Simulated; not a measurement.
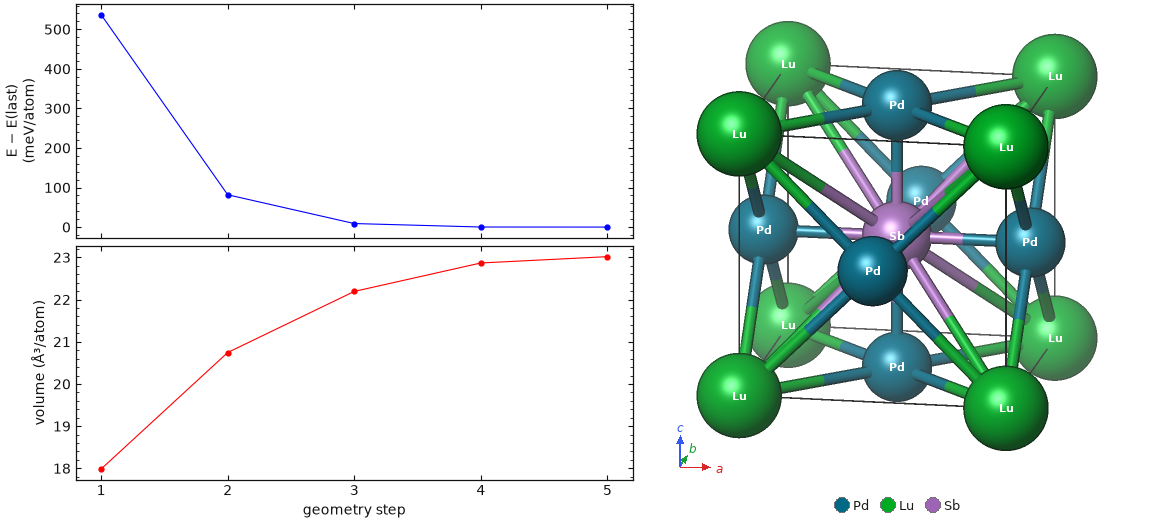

Beside the plot: the structure at the start.

History of a geometry optimisation. Atoms and cell relax. A closing SCF on a freshly chosen basis isn't drawn.

```
crystal:
  lattice:
    - [4.480109, 0.0, 0.0]
    - [0.0, 4.480109, 0.0]
    - [0.0, 0.0, 4.480109]
  atoms:
    - { symbol: Pd, position: [0.0, 0.5, 0.5], spin: 2.0 }
    - { symbol: Pd, position: [0.5, 0.0, 0.5], spin: 2.0 }
    - { symbol: Pd, position: [0.5, 0.5, 0.0], spin: 3.0 }
    - { symbol: Lu, position: [0.0, 0.0, 0.0], spin: 1.0 }
    - { symbol: Sb, position: [0.5, 0.5, 0.5], spin: 3.0 }
  symmetry: { tolerance: 0.0003 }
kpoints:
  mp_grid: { grid: [4, 4, 4], shift: [0, 0, 0] }
magnetization:
  spin_polarized: true
scf:
  occupations: { method: cold, width: 0.05 }
  eigensolver: { kind: davidson }
hamiltonian:
  pseudopotentials: { kind: paw }
  xc: r2scan
basis:
  ecutwfc: 500
output:
  forces: true
  stress: true
  eigenvalues: true
relax:
  max_steps: 40
  cell: {}
```

Run as:
```bash
dft run input.yaml --threads 1 --pin off --max-ram 2560MiB --backend cpu --events-out ev --progress --plain --runs-dir out
```

> How did the optimisation end?

The optimisation met its thresholds at geometry 5, counting the start as the first. The energy fell by about 540 meV/atom from the first step to the last. All forces vanish by symmetry, so only the cell moves.

> Was the starting cell too large or too small?

The volume grows from 18.0 to 23.0 Å³ per atom (+28 %). The start was compressed.

Timing: the calculation behind this (5 atoms in its input) took 5.4 min on one thread of Arm Neoverse V2, with a peak memory of 0.8 GiB. The host was shared with other jobs. The program was a development build.
